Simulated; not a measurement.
**HfZrGe4: one candidate of a structure search**

Where does this trial cell of HfZrGe4 go when cell and atoms are let free?

Method: DFT PBE, scalar-relativistic, plane waves, PAW.

### 1 The system as given

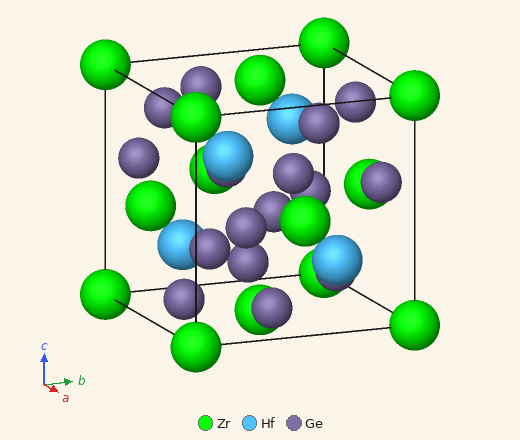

The starting structure, seen slightly off an axis (zirconium green, hafnium blue, germanium purple). Atoms on the faces are drawn again on the opposite ones. The cell drawn here is the conventional one.

Structure file:

```xyz
6
Lattice="0.0000 4.0811 4.0811 4.0811 0.0000 4.0811 4.0811 4.0811 0.0000" Properties=species:S:1:pos:R:3 pbc="T T T"
Zr    0.0000    0.0000    0.0000
Hf    6.1217    6.1217    6.1217
Ge    3.2000    3.2000    3.2000
Ge    4.9623    4.9623    3.2000
Ge    4.9623    3.2000    4.9623
Ge    3.2000    4.9623    4.9623
```

A structure generator made this guess: random cell by space group and Wyckoff sites (F-43m, No. 216). Lengths come from tabulated atomic sizes and are only a guess.

### 2 The guess as it stands, on a coarse mesh

input.yaml reads:

```yaml
crystal:
  lattice:
    - [0.0, 4.08114369, 4.08114369]
    - [4.08114369, 0.0, 4.08114369]
    - [4.08114369, 4.08114369, 0.0]
  atoms:
    - { symbol: Zr, position: [0.0, 0.0, 0.0] }
    - { symbol: Hf, position: [0.75, 0.75, 0.75] }
    - { symbol: Ge, position: [0.39205151, 0.39205151, 0.39205151] }
    - { symbol: Ge, position: [0.39205151, 0.39205151, 0.82384546] }
    - { symbol: Ge, position: [0.39205151, 0.82384546, 0.39205151] }
    - { symbol: Ge, position: [0.82384546, 0.39205151, 0.39205151] }
basis:
  ecutwfc: 420
kpoints:
  mp_grid: { grid: [4, 4, 4] }
hamiltonian:
  xc: pbe
scf:
  occupations: { method: gaussian, width: 0.1 }
  lower_state_search: "off"
output:
  forces: true
  stress: true
  eigenvalues: true
```

Run with:

```sh
> dft run input.yaml --threads 1 --pin off --max-ram 2560MiB --backend cpu --events-out ev --progress --plain --runs-dir out
```

What it wrote, shortened:

```text
Warning: RAYON_NUM_THREADS=1 ignored (pool sized by the plan → 1); use --threads N
[...]
Pseudopotentials: kind: paw
Pseudopotential: Zr, paw, valence charge 12, recommended cutoff 420 eV (normal), Zr.paw
Pseudopotential: Hf, paw, valence charge 26, recommended cutoff 420 eV (normal), Hf.paw
Pseudopotential: Ge, paw, valence charge 14, recommended cutoff 420 eV (normal), Ge.paw
Functional definition: PBE
[...]
Crystal: 6 atoms, lattice volume = 135.949 Å³
Basis set: ecut = 420 eV, 2685 PW (Γ), exchange–correlation on 80×80×80 points (8 copies of the dense FFT grid, shifted against one another)
Bands: 57, of which v1, the nominal top of the filled ones, is band 47 counted from 1 (46 counted from 0)
[...]
SCF converged after 8 iterations
Free energy (F): -37082.775505 eV
[...]
E sigma→0 (E₀):  -37082.756619 eV
Entropy (-TS):   -0.037772 eV (-6.295 meV/atom)
Fermi energy:    11.670499 eV
[...]
--- Forces (eV/Å), atoms counted from 1 ---
  atom   1  Zr     0.00000000    -0.00000000    -0.00000000
  atom   2  Hf     0.00000000     0.00000000    -0.00000000
  atom   3  Ge    -1.66116449    -1.66116449    -1.66116449
  atom   4  Ge     1.66116449     1.66116449    -1.66116449
  atom   5  Ge     1.66116449    -1.66116449     1.66116449
  atom   6  Ge    -1.66116449     1.66116449     1.66116449
[...]
--- Stress (GPa, compression-positive) ---
       -5.880575      -0.000000       0.000000
        0.000000      -5.880575      -0.000000
        0.000000      -0.000000      -5.880575
  P = ⅓ Tr σ = -5.8806 GPa (-58.806 kbar)
--- Band table (eV; the first three rows and the last of 8) ---
[...]
```

It took 10 s on 1 thread of Intel Xeon at 2.50GHz (Skylake/Cascade Lake), shared host; peak memory 0.42 GiB.

Read-out: pressure -5.9 GPa, largest force 2.88 eV/Å, gap on this mesh none (metal). A cheap, loose relaxation comes first.

[end of part 1 of 3]
